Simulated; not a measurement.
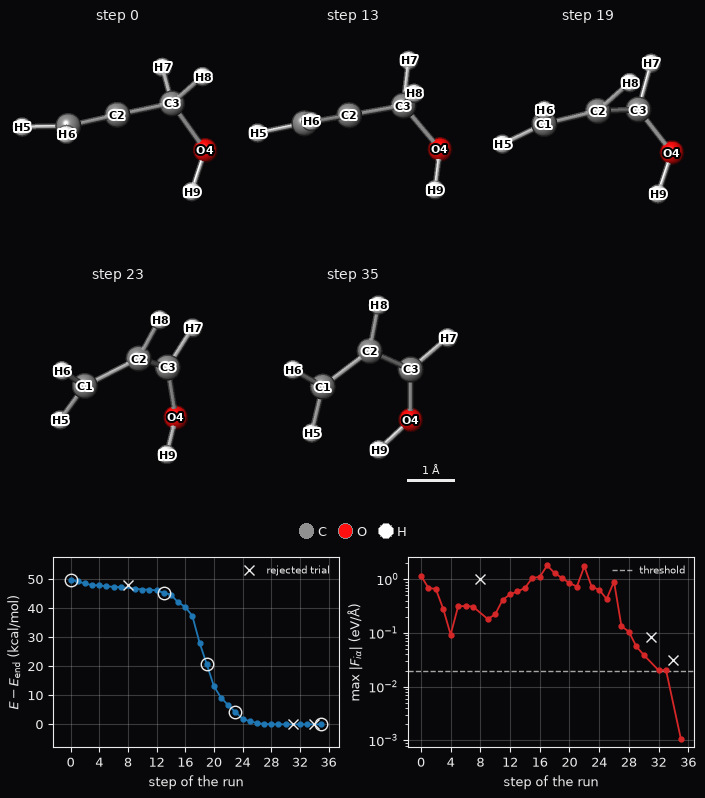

Frames of a relaxation of C₃H₅O (charge +1), marked on the history of the run. A ball-and-stick model, seen at a tilt.

The run prepares an end point of a later path (hydrogen shift) calculation, from a guessed geometry.

All numbers below come from RKS PBE0-D4/def2-SVP.

The input:
```yaml
crystal:
  periodic: [false, false, false]
  atoms:
    - { symbol: C, position_ang: [-0.47909, 1.16069, -1.09801] }
    - { symbol: C, position_ang: [-0.00665, 0.23517, -0.38074] }
    - { symbol: C, position_ang: [0.51316, -0.77183, 0.43145] }
    - { symbol: O, position_ang: [-0.06748, -1.10935, 1.62617] }
    - { symbol: H, position_ang: [-1.23527, 1.00787, -1.86528] }
    - { symbol: H, position_ang: [-0.16647, 2.20129, -1.04794] }
    - { symbol: H, position_ang: [0.61785, -1.69775, -0.18071] }
    - { symbol: H, position_ang: [1.59086, -0.5144, 0.59287] }
    - { symbol: H, position_ang: [-0.76691, -0.5117, 1.92219] }
total_charge: 1
basis:
  gaussian: { orbitals: def2-SVP }
hamiltonian:
  xc: pbe0
  dispersion: d4
relax:
  f_tol: 0.02
  max_steps: 50
```

Launched with:
```bash
dft run input.yaml --threads 1 --pin off --max-ram 2048MiB --backend cpu --events-out ev --progress --plain --runs-dir out
```

What happens along the run?

Answer. Over 32 accepted moves (35 points after the start) the energy falls by 49.8 kcal/mol. The largest force component goes from 1.2 to 0.0011 eV/Å. The line search rejected the trial steps at points 8, 31, 34 of the run. The largest moves after the best rigid fit, 1.55 Å, are those of H5 and H8. Largest moves by element: H 1.55 Å, O 0.73 Å, C 0.64 Å. Some distances before and after: C3–H8 1.120 → 2.136 Å, C2–H8 2.015 → 1.093 Å, C3–O4 1.371 → 1.268 Å, C1–C2 1.263 → 1.354 Å. New bonds form: C2–H8 (2.02 → 1.09 Å). Bonds break: C3–H8 (1.12 → 2.14 Å). Bond angles that change, for instance: C1–C2–C3 179.0° → 124.1°, C2–C3–H7 108.4° → 119.7°, C2–C3–O4 121.9° → 127.9°. From step 0 to 13: H8 moves most (0.68 Å), energy −4.47 kcal/mol. From step 13 to 19: H8 moves most (0.66 Å), energy −24.5 kcal/mol. From step 19 to 23: H5 moves most (0.74 Å), energy −16.5 kcal/mol. From step 23 to 35: H9 moves most (0.64 Å), energy −4.25 kcal/mol.

The PBE0-D4/def2-SVP relaxation behind this (9 atoms in its input) took 75 s of wall time on one thread of Arm Neoverse V2. The host was shared with other jobs. The program was a development build.
